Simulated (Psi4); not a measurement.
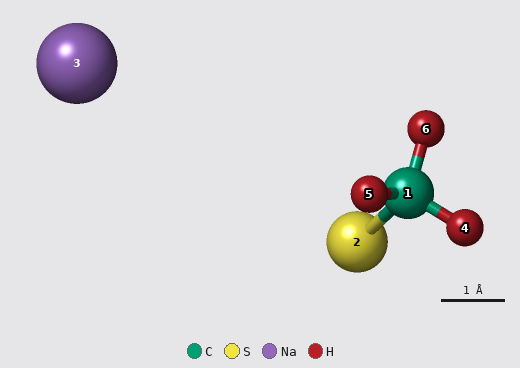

The input geometry (ball-and-stick view, seen at a tilt; atoms are numbered from 1 in the order of the input). Sticks mark near contacts. Bond lengths as drawn: C–H 1.09 Å and C–S 1.82 Å.

Run report: CH3NaS, single-point calculation

- system: CH3NaS
- method: BLYP/def2-SVPD, RKS (Psi4 1.11)

A bond length was changed on purpose from its optimised value. The run did not end well.

The program's output:
```
=> Loading Basis Set <=

    Name: DEF2-SVPD
    Role: ORBITAL
    Keyword: BASIS

         ---------------------------------------------------------
                                   SCF
                              RKS Reference
                        1 Threads,   1525 MiB Core
         ---------------------------------------------------------

  ==> Geometry <==

    Molecular point group: c1
    Full point group: C1

    Geometry (in Angstrom), charge = 0, multiplicity = 1:

       Center              X                  Y                   Z               Mass
    ------------   -----------------  -----------------  -----------------  -----------------
         C           -3.058172000000     0.164418000000    -1.741196000000    12.000000000000
         S           -2.813972000000    -1.389682000000    -0.822196000000    31.972071174400
         NA           2.035300000000    -1.083000000000     1.651500000000    22.989769282000
         H           -4.030772000000     0.125418000000    -2.236196000000     1.007825032230
         H           -2.300172000000     0.309418000000    -2.514296000000     1.007825032230
         H           -3.057572000000     1.037018000000    -1.084096000000     1.007825032230

  Running in c1 symmetry.

  Rotational constants: A =      0.16348  B =      0.02747  C =      0.02362 [cm^-1]
  Rotational constants: A =   4901.15484  B =    823.42048  C =    708.11444 [MHz]
  Nuclear repulsion =   73.288668453069249

  Charge       = 0
  Multiplicity = 1
  Electrons    = 36
  Nalpha       = 18
  Nbeta        = 18

  ==> Algorithm <==

  SCF Algorithm Type is PK.
  DIIS enabled.
  MOM disabled.
  Fractional occupation disabled.
  Guess Type is SAD.
  Energy threshold   = 1.00e-09
  Density threshold  = 1.00e-08
  Integral threshold = 1.00e-12

  ==> Primary Basis <==

  Basis Set: DEF2-SVPD
    Blend: DEF2-SVPD
    Number of shells: 39
    Number of basis functions: 89
    Number of Cartesian functions: 94
    Spherical Harmonics?: true
    Max angular momentum: 2

  ==> DFT Potential <==

   => LibXC <=

    Version 7.1.2

   => Composite Functional: BLYP <=

    BLYP GGA Exchange-Correlation Functional

    Deriv               =              1
    GGA                 =           TRUE
    Meta                =          FALSE

    Exchange Hybrid     =          FALSE
    MP2 Hybrid          =          FALSE

   => Exchange Functionals <=

    1.0000     XC_GGA_X_B88

   => Correlation Functionals <=

    1.0000     XC_GGA_C_LYP

   => LibXC Density Thresholds  <==

    XC_GGA_C_LYP:  1.00E-14
    XC_GGA_X_B88:  1.00E-15

   => Molecular Quadrature <=

    Radial Scheme          =       TREUTLER
    Pruning Scheme         =           NONE
    Nuclear Scheme         =       TREUTLER

    Blocking Scheme        =         OCTREE
    BS radius alpha        =              1
    Pruning alpha          =              1
    Radial Points          =             99
    Spherical Points       =            590
    Total Points           =         337100
    Total Blocks           =           2529
    Max Points             =            256
    Max Functions          =             85
    Weights Tolerance      =       1.00E-15

  ==> Integral Setup <==

  Using in-core PK algorithm.
   Calculation information:
      Number of atoms:                   6
      Number of AO shells:              39
      Number of primitives:             71
      Number of atomic orbitals:        94
      Number of basis functions:        89

      Integral cutoff                 1.00e-12
      Number of threads:                 1

  Performing in-core PK
  Using 16044030 doubles for integral storage.
  We computed 266021 shell quartets total.
  Whereas there are 304590 unique shell quartets.

  ==> DiskJK: Disk-Based J/K Matrices <==

    J tasked:                  Yes
    K tasked:                   No
    wK tasked:                  No
    Memory [MiB]:              478
    Schwarz Cutoff:          1E-12

  Cached 50.0% of DFT collocation blocks in 0.365 [GiB].

  Minimum eigenvalue in the overlap matrix is 5.2250879684E-04.
  Reciprocal condition number of the overlap matrix is 6.9819023475E-05.
    Using symmetric orthogonalization.

  ==> Pre-Iterations <==

  SCF Guess: Superposition of Atomic Densities via on-the-fly atomic UHF (no occupation information).

   -------------------------
    Irrep   Nso     Nmo
   -------------------------
     A         89      89
   -------------------------
    Total      89      89
   -------------------------

  ==> Iterations <==

                        Total Energy        Delta E     RMS |[F,P]|

   @RKS iter SAD:  -599.66398731929894   -5.99664e+02   0.00000e+00
   @RKS iter   1:  -599.66400021382765   -1.28945e-05   9.06908e-03 ADIIS/DIIS
   @RKS iter   2:  -588.20220568761908    1.14618e+01   2.41878e-02 ADIIS/DIIS
   @RKS iter   3:  -599.98216806091239   -1.17800e+01   4.01081e-03 ADIIS/DIIS
   @RKS iter   4:  -597.44864259061296    2.53353e+00   1.01962e-02 ADIIS/DIIS
   @RKS iter   5:  -600.06297701102721   -2.61433e+00   1.47675e-03 ADIIS/DIIS
   @RKS iter   6:  -599.57062054367520    4.92356e-01   4.89730e-03 ADIIS/DIIS
   @RKS iter   7:  -599.65945600024111   -8.88355e-02   4.11025e-03 ADIIS/DIIS
   @RKS iter   8:  -600.07898064537289   -4.19525e-01   1.28465e-03 ADIIS/DIIS
   @RKS iter   9:  -600.08097000508928   -1.98936e-03   1.26658e-03 ADIIS/DIIS
[... 64 lines of further cycles ...]
   @RKS iter  74:  -600.08607836924625   -2.30318e-02   1.54687e-03 ADIIS/DIIS
   @RKS iter  75:  -599.65084455332328    4.35234e-01   3.93995e-03 ADIIS/DIIS
   @RKS iter  76:  -599.65146277671829   -6.18223e-04   3.92447e-03 ADIIS/DIIS
   @RKS iter  77:  -599.65281398495790   -1.35121e-03   3.90337e-03 ADIIS/DIIS
   @RKS iter  78:  -599.65159051850503    1.22347e-03   3.92041e-03 ADIIS/DIIS
   @RKS iter  79:  -599.64757914675954    4.01137e-03   3.98084e-03 ADIIS/DIIS
   @RKS iter  80:  -599.73766559934506   -9.00865e-02   3.95241e-03 ADIIS/DIIS
   @RKS iter  81:  -600.05872698829251   -3.21061e-01   1.67602e-03 ADIIS/DIIS
   @RKS iter  82:  -600.06309908024616   -4.37209e-03   1.61551e-03 ADIIS/DIIS
   @RKS iter  83:  -600.06950864665328   -6.40957e-03   1.54083e-03 ADIIS/DIIS
```

This output came from the following input.

Input (run.py):
```python
import psi4

psi4.set_memory(1600000000)
psi4.set_num_threads(1)
psi4.core.set_output_file('run.log', False)

geom = psi4.geometry("""
C     -3.058172     0.164418    -1.741196
S     -2.813972    -1.389682    -0.822196
Na     2.035300    -1.083000     1.651500
H     -4.030772     0.125418    -2.236196
H     -2.300172     0.309418    -2.514296
H     -3.057572     1.037018    -1.084096
symmetry c1
no_reorient
no_com
""")

psi4.set_options({
    'basis': 'def2-SVPD',
    'puream': True,
    'e_convergence': 1e-09,
    'd_convergence': 1e-08,
    'scf_type': 'pk',
    'dft_radial_points': 99,
    'dft_spherical_points': 590,
})

E, wfn = psi4.energy("blyp", return_wfn=True)
print(f'total energy {E:.8f} hartree = {E * 27.211386:.5f} eV')
for k, v in sorted(psi4.core.scalar_variables().items()):
    print(f'{k:45s} {v:18.10f}')
```

Launched with:
```bash
python run.py
```

What the run reported:

| quantity | value |
| --- | --- |
| outcome | stopped at the time limit |
| hardware | 1 thread of Intel Xeon @ 2.50GHz (Skylake/Cascade Lake), 16 GiB of memory available, shared host |
| wall time | 90 s |
| peak memory | 0.72 GiB |

The run was cut off by its time limit, so the output is incomplete.
